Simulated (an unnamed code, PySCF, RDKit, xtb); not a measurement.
# [BCSe2]+: a search for the lowest isomer

Given the formula [BCSe2]+ (charge +1) and nothing else, which arrangement of the atoms is the most stable in the gas at 298.15 K, and what are its properties?

Plan: many cheap relaxations first (GFN2-xTB), then density-functional screening, relaxation at B3LYP-D3(BJ)/def2-SVP, vibrations and a final energy. The numbers are computed, not measured.

8 further runs of the same task are left out: 8 set aside as unsound or not needed.

## (1) Candidates

A program enumerates the bonding patterns with one Lewis structure each (two rings at most, one unusual centre or charged pair), with their diastereomers. O–O, O–halogen and N–halogen bonds and N–N–N chains are not drawn. That gives 13 candidates.

| label | SMILES | spin |
| --- | --- | --- |
| c114 | b1c2[se][se@@+]1-2 | singlet |
| c163 | [Se]1B2[Se+]=C12 | singlet |
| c187 | [Se]=c1b[se+]1 | singlet |
| c319 | [C+]#[B-][Se+]=[Se] | singlet |
| c386 | [Se]=BC#[Se+] | singlet |
| c598 | [C+]#[Se]B=[Se] | singlet |
| c603 | B#[Se]C#[Se+] | singlet |
| c624 | [Se]=[B-]1[C+]=[Se+]1 | singlet |
| c685 | B#C[Se+]=[Se] | singlet |
| c735 | [B+]=C1[Se][Se]1 | singlet |
| c761 | B#[Se][Se]#[C+] | singlet |
| c860 | b1c2[se][se@+]1-2 | singlet |
| c891 | [C+]#[Se]1=B[Se]1 | singlet |

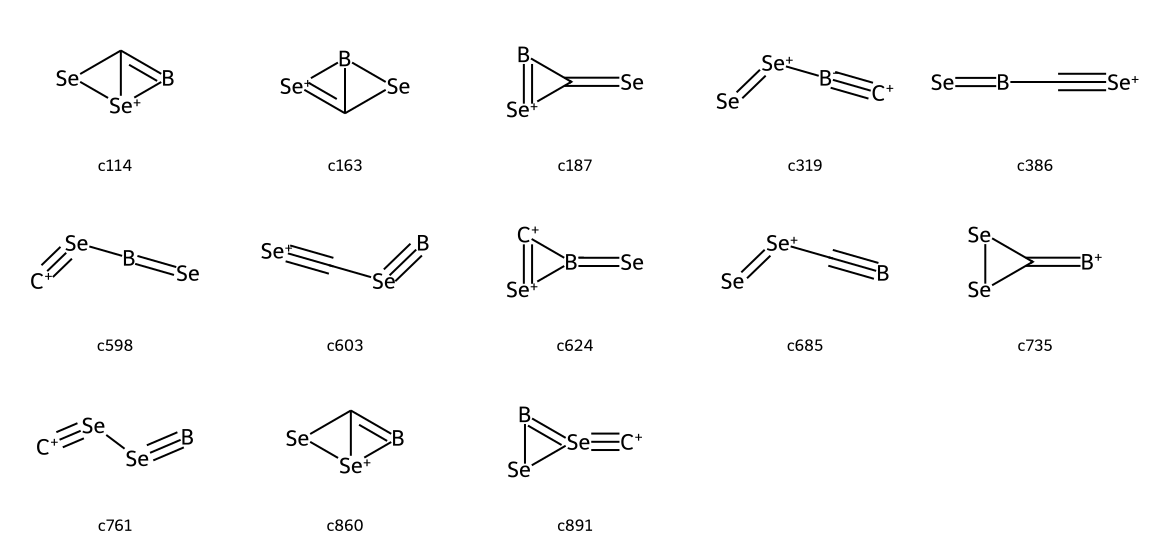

Structural formulas of the candidates.

Candidates are built by distance geometry, with a force field where one applies, in up to four conformers (letters a to d). 16 starts with atoms placed at random are added, to find patterns that the rules miss.

## (2) First filter: tight binding

All 29 starts are relaxed the same way. One of them, c860a (enumerated, embedded by distance geometry and UFF), in full:

File start.xyz:

```xyz
4
c860a
C      1.506814    -3.718625     2.109193
B      2.275556    -2.291328     2.145363
Se     0.205465    -4.486696     1.011463
Se     1.079305    -2.496710     0.820405
```

Run with:

```bash
$ xtb start.xyz --gfn 2 --opt --chrg 1
```

Standard output, cut to the lines that bear on the results:

```text
* xtb version 6.7.1
[...]
          :  # basis functions                  28          :
[...]
          :  # electrons                        18          :
[...]
          :  Hamiltonian                  GFN2-xTB          :
[...]
          :  net charge                          1          :
          :  unpaired electrons                  0          :
[...]
   *** convergence criteria satisfied after 20 iterations ***
[...]
   *** GEOMETRY OPTIMIZATION CONVERGED AFTER 25 ITERATIONS ***
[...]
   *** convergence criteria satisfied after 3 iterations ***
[...]
         ::                     SUMMARY                     ::
         :::::::::::::::::::::::::::::::::::::::::::::::::::::
         :: total energy              -9.237564897660 Eh    ::
         :: gradient norm              0.000038727000 Eh/a0 ::
         :: HOMO-LUMO gap              1.623669666693 eV    ::
         ::.................................................::
         :: SCC energy                -9.342244812540 Eh    ::
         :: -> isotropic ES            0.104445088912 Eh    ::
         :: -> anisotropic ES         -0.005435098467 Eh    ::
         :: -> anisotropic XC          0.002368636717 Eh    ::
         :: -> dispersion             -0.003097287633 Eh    ::
         :: repulsion energy           0.104679914880 Eh    ::
         :: add. restraining           0.000000000000 Eh    ::
         :: total charge               1.000000000000 e     ::
         :::::::::::::::::::::::::::::::::::::::::::::::::::::
[...]
         9        2.0000           -0.5825345             -15.8516 (HOMO)
        10                         -0.5228658             -14.2279 (LUMO)
[...]
     #   Z          covCN         q      C6AA      α(0)
     1   6          1.889    -0.054    32.574     9.218
     2   5          1.820     0.183    38.488    13.069
     3  34          0.986     0.526   210.595    25.431
     4  34          0.909     0.345   215.889    25.750
[...]
     #   Z sym  total        # sym  WBO       # sym  WBO       # sym  WBO
 ---------------------------------------------------------------------------
     1   6      3.912 --     3      2.391     2      1.416     4      0.104
     2   5      3.611 --     4      2.182     1      1.416
     3  34      2.916 --     1      2.391     4      0.511
     4  34      2.797 --     2      2.182     3      0.511     1      0.104
 ---------------------------------------------------------------------------
[...]
molecular dipole:
                 x           y           z       tot (Debye)
 q only:        2.201      -6.572       2.913
   full:        1.993      -7.038       2.953      20.050
molecular quadrupole (traceless):
[...]
          | TOTAL ENERGY               -9.237564897660 Eh   |
          | GRADIENT NORM               0.000038727000 Eh/α |
          | HOMO-LUMO GAP               1.623669666693 eV   |
           -------------------------------------------------
[...]
```

## (3) The minima found

29 of the 29 relaxations converged; 19 ended on a minimum already found. 10 distinct structures remain:

| label | start | SMILES after | spin | energy (kcal/mol) | note |
| --- | --- | --- | --- | --- | --- |
| c860a | drawn and random | [Se]=BC#[Se+] | singlet | 0.0 | bonds changed |
| c163a | drawn | [Se]1[B]2[Se][C]12 ‡ | singlet | 63.6 |  |
| c685a | drawn | B#C[Se+]=[Se] | singlet | 76.9 |  |
| c086 | random | [B]1[C]2[Se][Se]12 ‡ | singlet | 84.1 |  |
| c735a | drawn and random | [B+]=C1[Se][Se]1 | singlet | 85.3 |  |
| c257 | random | [B]12[C]3[Se]1[Se]23 ‡ | singlet | 94.5 |  |
| c603a | drawn | B#[Se]C#[Se+] | singlet | 99.6 |  |
| c319a | drawn | [C][B][Se][Se] ‡ | singlet | 109.3 |  |
| c761a | drawn | [B][Se].[C][Se] ‡ | singlet | 115.6 | fell apart |
| c519 | random | [B]1[Se]2[C][Se]12 ‡ | singlet | 116.1 |  |

‡ marks the bonded skeleton alone, with all bonds drawn single: no Lewis structure was assigned that passes a check against the bond lengths.

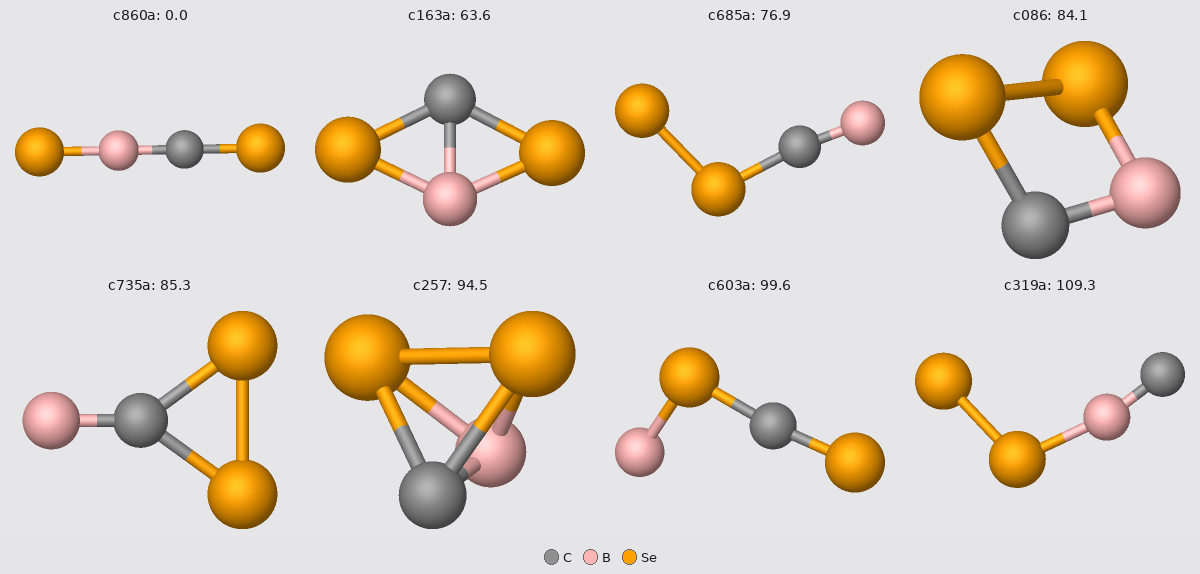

The 8 lowest minima that did not fall apart, with their GFN2-xTB energies in kcal/mol.

## (4) Second filter: single points

A choice of the minima (the low ones first, few conformers of a pattern, up to a cap) and the lowest that fell apart get a single point at r2SCAN-D4/def2-SVP on the tight-binding geometry, and one at HF/STO-3G for comparison. The lowest singlets are also tried as triplets at the same geometry (label ending in t). The first, c860a:

File input.yaml:

```yaml
basis:
  gaussian: {orbitals: def2-SVP}
crystal:
  periodic: [false, false, false]
  atoms:
    - symbol: C
      position_ang: [0.969245, -3.914988, 1.579553]
    - symbol: B
      position_ang: [1.550381, -2.612765, 1.466379]
    - symbol: Se
      position_ang: [0.299719, -5.416349, 1.709683]
    - symbol: Se
      position_ang: [2.247795, -1.049257, 1.330808]
total_charge: 1
hamiltonian: {xc: r2scan, dispersion: d4}
scf: {lower_state_search: off}
```

Run with:

```bash
$ dft run input.yaml --threads 2 --pin off --max-ram 4350MiB --events-out events.jsonl --progress --plain --runs-dir runs
```

Standard output, cut to the lines that bear on the results:

```text
Warning: RAYON_NUM_THREADS=2 ignored (pool sized by the plan → 2); use --threads N
Functional definition: r2SCAN
  name "r2SCAN"
[...]
1004 factors; their error is unknown
[...]
mean field -132384.82811688 eV, -4865.0526996359 hartree, gradient 3.3e-7 eV, S^2 0.000000; 0 other end points of the search recorded, 0 dependent functions left out
reference -132384.82812461 eV, -4865.0526999201 hartree; 39, 39 occupied and 53, 53 virtual orbitals, 1004 factors
Total energy: -132384.85489370 eV, -4865.0536836659 hartree
Checks for a lower state left out: stability, starts, cluster_reference, orbital_swaps, neighbouring_geometries, increment
```

It took 1.7 s on 2 threads of Arm Neoverse V1, shared host.

Relative energies in kcal/mol, each column from its lowest structure that stays in one piece:

| label | SMILES | spin | GFN2-xTB | HF/STO-3G | r2SCAN-D4/def2-SVP |
| --- | --- | --- | --- | --- | --- |
| c860a | [Se]=BC#[Se+] | singlet | 0.0 | 0.0 | 0.0 |
| c860at | [Se]=BC#[Se+] | triplet | – | – | 41.5 |
| c163a | [Se]1[B]2[Se][C]12 ‡ | singlet | 63.6 | 69.2 | 48.5 |
| c163at | [Se]1[B]2[Se][C]12 ‡ | triplet | – | – | 86.0 |
| c086t | [B]1[C]2[Se][Se]12 ‡ | triplet | – | – | 94.9 |
| c086 | [B]1[C]2[Se][Se]12 ‡ | singlet | 84.1 | 129.2 | 106.4 |
| c685a | B#C[Se+]=[Se] | singlet | 76.9 | 179.0 | 136.4 |
| c761a | [B][Se].[C][Se] ‡ | singlet | 115.6 | 174.8 | 140.8 |

‡ marks the bonded skeleton alone, with all bonds drawn single: no Lewis structure was assigned that passes a check against the bond lengths.

## (5) Third filter: density-functional geometries

3 candidates are relaxed at B3LYP-D3(BJ)/def2-SVP (chosen among the lowest in one piece, with other spins of them); 1 did not finish. The first, c860a:

File input.yaml:

```yaml
crystal:
  periodic: [false, false, false]
  atoms:
    - {symbol: C, position_ang: [0.969245, -3.914988, 1.579553]}
    - {symbol: B, position_ang: [1.550381, -2.612765, 1.466379]}
    - {symbol: Se, position_ang: [0.299719, -5.416349, 1.709683]}
    - {symbol: Se, position_ang: [2.247795, -1.049257, 1.330808]}
basis:
  gaussian: {orbitals: def2-SVP}
total_charge: 1
hamiltonian: {xc: {name: B3LYP}, dispersion: d3bj}
scf: {lower_state_search: "off"}
relax: {f_tol: 0.003}
```

Run with:

```bash
$ dft run input.yaml --threads 2 --pin off --max-ram 4350MiB --events-out events.jsonl --progress --plain --runs-dir runs
```

Standard output, cut to the lines that bear on the results:

```text
Warning: RAYON_NUM_THREADS=2 ignored (pool sized by the plan → 2); use --threads N
[...]
Functional definition: B3LYP
  name "B3LYP"
[...]
989 factors; integrals over basis functions are off by at most 3.2e-4 eV
[...]
mean field -132388.05207000 eV, -4865.1711777278 hartree, gradient 1.2e-6 eV, S^2 0.000000; 0 other end points of the search recorded, 0 dependent functions left out
[...]
reference -132388.05230178 eV, -4865.1711862455 hartree; 39, 39 occupied and 53, 53 virtual orbitals, 989 factors
relax step   1: F+E_penalty+E_count = -132388.28569602 eV  Δ(F+E_penalty+E_count) = +0.000e0 eV  max|allowed force component| = 1.672e0 eV/Å  Δτ_max = 0.0000 Å  (18 SCF iters, accepted)
[...]
relax step   4: F+E_penalty+E_count = -132388.32304396 eV  Δ(F+E_penalty+E_count) = -5.417e-6 eV  max|allowed force component| = 2.959e-2 eV/Å  Δτ_max = 0.0010 Å  (16 SCF iters, accepted)
[...]
relax step   5: F+E_penalty+E_count = -132388.32305780 eV  Δ(F+E_penalty+E_count) = -1.383e-5 eV  max|allowed force component| = 5.526e-4 eV/Å  Δτ_max = 0.0004 Å  (14 SCF iters, accepted)
Total energy: -132388.32329052 eV, -4865.1811448982 hartree
Atom 0 at     0.958509    -3.939350     1.581576 Å, force    -0.000106    -0.000553    -0.000061 eV/Å
Atom 1 at     1.556018    -2.599997     1.465337 Å, force    -0.000021     0.000203     0.000077 eV/Å
Atom 2 at     0.292066    -5.433356     1.711195 Å, force     0.000189     0.000541    -0.000008 eV/Å
Atom 3 at     2.260547    -1.020656     1.328315 Å, force    -0.000061    -0.000191    -0.000007 eV/Å
Dipole moment:    -0.257668    -0.577616     0.050115 e Å
Checks for a lower state left out: stability, starts, cluster_reference, orbital_swaps, neighbouring_geometries, increment
```

Run time: 9 s. Hardware: 2 threads of Arm Neoverse V1, shared host.

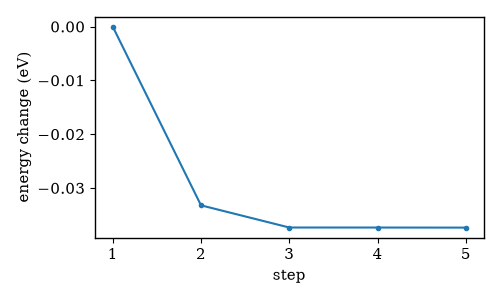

Energy along the run, all evaluated steps.

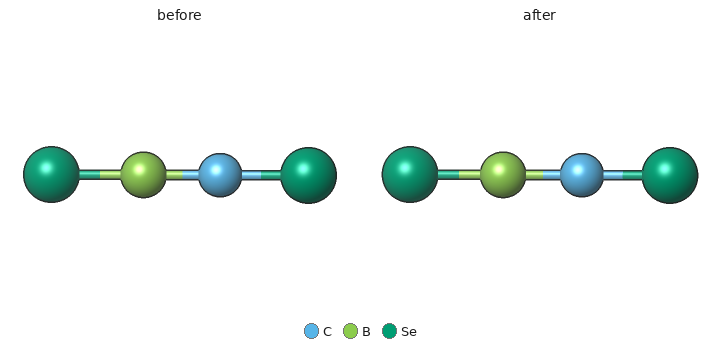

Before and after, at one scale.

After the run. Bond lengths: C1–B2 1.471 Å, C1–Se3 1.641 Å, B2–Se4 1.735 Å. Angles: C1–B2–Se4 180.0°, B2–C1–Se3 180.0°.

## (6) After refinement

| label | spin | r2SCAN-D4/def2-SVP (kcal/mol) | B3LYP-D3(BJ)/def2-SVP, relaxed (kcal/mol) | time |
| --- | --- | --- | --- | --- |
| c860a | singlet | 0.0 | 0.0 | 9 s |
| c163a | singlet | 48.5 | 53.3 | 12 s |

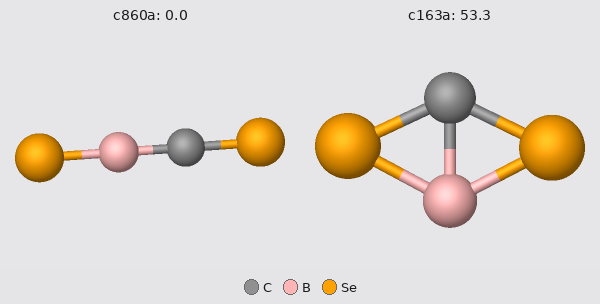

The relaxed structures, with energies at B3LYP-D3(BJ)/def2-SVP in kcal/mol.

## (7) Vibrations and thermal terms

The lowest few in one piece go on as finalists. Harmonic vibrations at B3LYP-D3(BJ)/def2-SVP test each finalist and give the zero-point energy and the thermal terms. The first, c860a:

File input.yaml:

```yaml
crystal:
  periodic: [false, false, false]
  atoms:
    - {symbol: C, position_ang: [0.000000, 0.000000, -0.759029]}
    - {symbol: B, position_ang: [0.000000, 0.000000, 0.712159]}
    - {symbol: Se, position_ang: [0.000000, 0.000000, -2.400066]}
    - {symbol: Se, position_ang: [0.000000, 0.000000, 2.446937]}
basis:
  gaussian: {orbitals: def2-SVP}
total_charge: 1
hamiltonian: {xc: {name: B3LYP}, dispersion: d3bj}
scf: {lower_state_search: "off"}
phonons: {}
```

Run with:

```bash
$ dft run input.yaml --threads 2 --pin off --max-ram 4350MiB --events-out events.jsonl --progress --plain --runs-dir runs
```

Standard output, cut to the lines that bear on the results:

```text
Warning: RAYON_NUM_THREADS=2 ignored (pool sized by the plan → 2); use --threads N
[... 2 set-up lines as earlier in the session ...]
[...]
989 factors; integrals over basis functions are off by at most 4.6e-4 eV
[...]
mean field -132388.09219077 eV, -4865.1726521388 hartree, gradient 5.0e-7 eV, S^2 0.000000; 0 other end points of the search recorded, 0 dependent functions left out
[...]
reference -132388.09242349 eV, -4865.1726606913 hartree; 39, 39 occupied and 53, 53 virtual orbitals, 989 factors
[...]
989 factors; integrals over basis functions are off by at most 4.6e-4 eV
mean field -132388.09217627 eV, -4865.1726516060 hartree, gradient 2.2e-6 eV, S^2 0.000000; 0 other end points of the search recorded, 0 dependent functions left out
[...]
reference -132388.09240900 eV, -4865.1726601585 hartree; 39, 39 occupied and 53, 53 virtual orbitals, 989 factors
[...]
989 factors; integrals over basis functions are off by at most 4.6e-4 eV
mean field -132388.09196662 eV, -4865.1726439017 hartree, gradient 1.2e-6 eV, S^2 0.000000; 0 other end points of the search recorded, 0 dependent functions left out
[...]
reference -132388.09219931 eV, -4865.1726524528 hartree; 39, 39 occupied and 53, 53 virtual orbitals, 989 factors
Total energy: -132388.32329052 eV, -4865.1811448982 hartree
Atom 0 at     0.000000     0.000000    -0.759029 Å, force    -0.000000     0.000000    -0.000543 eV/Å
Atom 1 at     0.000000     0.000000     0.712159 Å, force     0.000000     0.000000     0.000164 eV/Å
Atom 2 at     0.000000     0.000000    -2.400066 Å, force    -0.000000    -0.000000     0.000574 eV/Å
Atom 3 at     0.000000     0.000000     2.446937 Å, force    -0.000000    -0.000000    -0.000196 eV/Å
Dipole moment:    -0.000000     0.000000    -0.634464 e Å
Vibrations: 115.44 115.44 304.61 428.65 428.65 1115.82 1574.69 cm⁻¹, zero-point energy 0.253133 eV
Checks for a lower state left out: stability, starts, cluster_reference, orbital_swaps, neighbouring_geometries, increment
```

Run time: 40 s. Hardware: 2 threads of Arm Neoverse V1, shared host.

## (8) Zero-point energy and free-energy terms

At 298.15 K and 1 atm, ideal gas, rigid rotor and harmonic oscillator:

| label | SMILES | spin | point group | lowest mode (cm⁻¹) | zero-point (kcal/mol) | G − E (kcal/mol) |
| --- | --- | --- | --- | --- | --- | --- |
| c860a | [Se]=BC#[Se+] | singlet | C∞v | 115 | 5.8 | -11.9 |
| c163a | [Se]1B2[Se+]=C12 | singlet | C2v | 278 | 4.9 | -13.0 |

## (9) The final energy

Single points at CCSD(T)/def2-TZVPP on the refined geometries decide the order.

c860a, CCSD(T)/def2-TZVPP:

File input.yaml:

```yaml
crystal:
  periodic: [false, false, false]
  atoms:
    - symbol: C
      position_ang: [0.000000, 0.000000, -0.759029]
    - symbol: B
      position_ang: [0.000000, 0.000000, 0.712159]
    - symbol: Se
      position_ang: [0.000000, 0.000000, -2.400066]
    - symbol: Se
      position_ang: [0.000000, 0.000000, 2.446937]
basis:
  gaussian: {orbitals: def2-TZVPP}
correlation: {method: ccsd_t, frozen_orbitals: {Se: 9, B: 1, C: 1}}
total_charge: 1
```

Run with:

```bash
$ dft run input.yaml --threads 2 --pin off --max-ram 4350MiB --events-out events.jsonl --progress --plain --runs-dir runs
```

Standard output, cut to the lines that bear on the results:

```text
Warning: RAYON_NUM_THREADS=2 ignored (pool sized by the plan → 2); use --threads N
Functional definition: HF
  name "HF"
[...]
1046 factors; integrals over basis functions are off by at most 1.3e-3 eV
[...]
mean field -132299.70567396 eV, -4861.9245075567 hartree, gradient 1.2e-6 eV, S^2 0.000000; 0 other end points of the search recorded, 0 dependent functions left out; unrestricted orbitals would lower it
20 core orbitals not correlated: weight in the atoms' cores, before any rotation towards them, 1.000 or more for the frozen orbitals, at most 0.000 for the correlated occupied ones
reference -132299.70567396 eV, -4861.9245075567 hartree; 19, 19 occupied and 119, 119 virtual orbitals, 1046 factors
second order -21.23747289 eV of doubles, -0.00000000 eV of singles
cycle   1  -19.80444175 eV  change     1.4e0 eV  update   1.9e-1
[...]
cycle  12  -20.86708758 eV  change   -1.3e-5 eV  update   6.7e-6
perturbative correction -1.30254436 eV, -0.0478676224 hartree
Total energy: -132321.87530590 eV, -4862.7392265035 hartree
```

It took 24 s on 2 threads of Arm Neoverse V1, shared host; peak memory 0.74 GiB.

## (10) c163a at CCSD(T)/def2-TZVPP

File input.yaml:

```yaml
basis:
  gaussian:
    orbitals: def2-TZVPP
crystal:
  periodic: [false, false, false]
  atoms:
    - {symbol: C, position_ang: [1.080362, -3.769726, 0.903292]}
    - {symbol: B, position_ang: [1.466431, -2.699652, 2.112684]}
    - {symbol: Se, position_ang: [0.976647, -1.993151, 0.448845]}
    - {symbol: Se, position_ang: [1.551396, -4.528201, 2.508391]}
total_charge: 1
correlation:
  method: ccsd_t
  frozen_orbitals: {Se: 9, B: 1, C: 1}
```

Run with:

```bash
$ dft run input.yaml --threads 2 --pin off --max-ram 4350MiB --events-out events.jsonl --progress --plain --runs-dir runs
```

Standard output, cut to the lines that bear on the results:

```text
Warning: RAYON_NUM_THREADS=2 ignored (pool sized by the plan → 2); use --threads N
[... 2 set-up lines as earlier in the session ...]
[...]
1057 factors; integrals over basis functions are off by at most 7.2e-4 eV
[...]
mean field -132297.86398736 eV, -4861.8568268226 hartree, gradient 8.2e-6 eV, S^2 0.000000; 0 other end points of the search recorded, 0 dependent functions left out
20 core orbitals not correlated: weight in the atoms' cores, before any rotation towards them, 1.000 or more for the frozen orbitals, at most 0.000 for the correlated occupied ones
reference -132297.86398736 eV, -4861.8568268226 hartree; 19, 19 occupied and 119, 119 virtual orbitals, 1057 factors
second order -20.74291114 eV of doubles, -0.00000000 eV of singles
cycle   1  -19.86948858 eV  change    8.7e-1 eV  update   1.5e-1
[...]
cycle  12  -20.74470684 eV  change   -1.3e-5 eV  update   1.2e-5
perturbative correction -1.22586508 eV, -0.0450497107 hartree
Total energy: -132319.83455928 eV, -4862.6642304483 hartree
```

Wall time 18 s (2 threads of Arm Neoverse V1, shared host); peak memory 0.8 GiB.

For c860a the log finds that unrestricted Hartree-Fock orbitals lie lower, a sign to watch the closed-shell reference there.

## (11) Putting it together

Energies in kcal/mol from c860a; G adds the thermal terms to the CCSD(T)/def2-TZVPP energy. The columns left of the relaxed level are at the tight-binding geometries.

| label | SMILES | spin | GFN2-xTB | HF/STO-3G | r2SCAN-D4/def2-SVP | B3LYP-D3(BJ)/def2-SVP | HF/def2-TZVPP | MP2/def2-TZVPP | CCSD(T)/def2-TZVPP | G | share at equilibrium | T1 |
| --- | --- | --- | --- | --- | --- | --- | --- | --- | --- | --- | --- | --- |
| c860a | [Se]=BC#[Se+] | singlet | 0.0 | 0.0 | 0.0 | 0.0 | 0.0 | 0.0 | 0.0 | 0.0 | 100.0 % | 0.017 |
| c163a | [Se]1B2[Se+]=C12 | singlet | 63.6 | 69.2 | 48.5 | 53.3 | 42.5 | 53.9 | 47.1 | 45.9 | < 0.1 % | 0.020 |

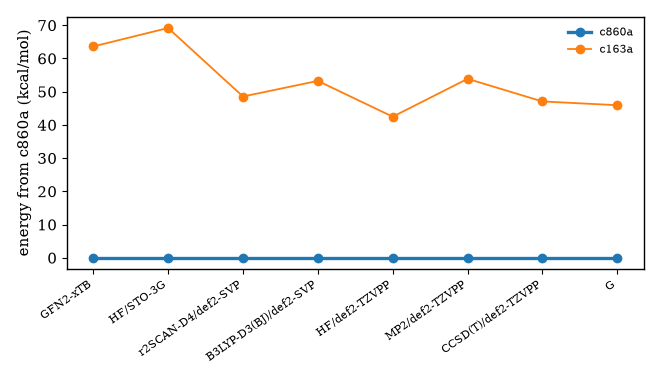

The finalists at each level, measured from c860a.

Lowest found: c860a, `[Se]=BC#[Se+]`, a singlet of point group C∞v. Bond lengths: C1–B2 1.471 Å, C1–Se3 1.641 Å, B2–Se4 1.735 Å. Angles: C1–B2–Se4 180.0°, B2–C1–Se3 180.0°.

```xyz
4

C     0.0000    0.0000   -0.7590
B     0.0000    0.0000    0.7122
Se    0.0000    0.0000   -2.4001
Se    0.0000    0.0000    2.4469
```

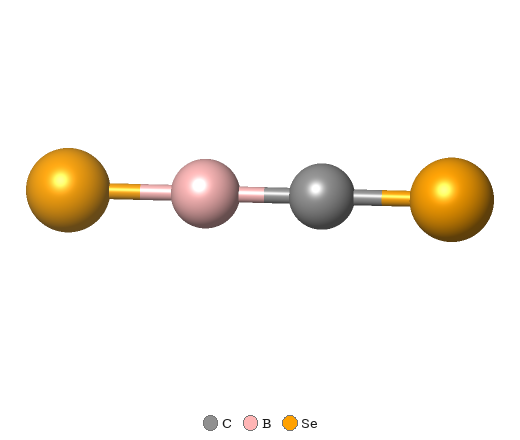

The lowest structure found, seen from a chosen angle (carbon grey, boron pink, selenium orange).

(Part 1 of 2 ends here.)
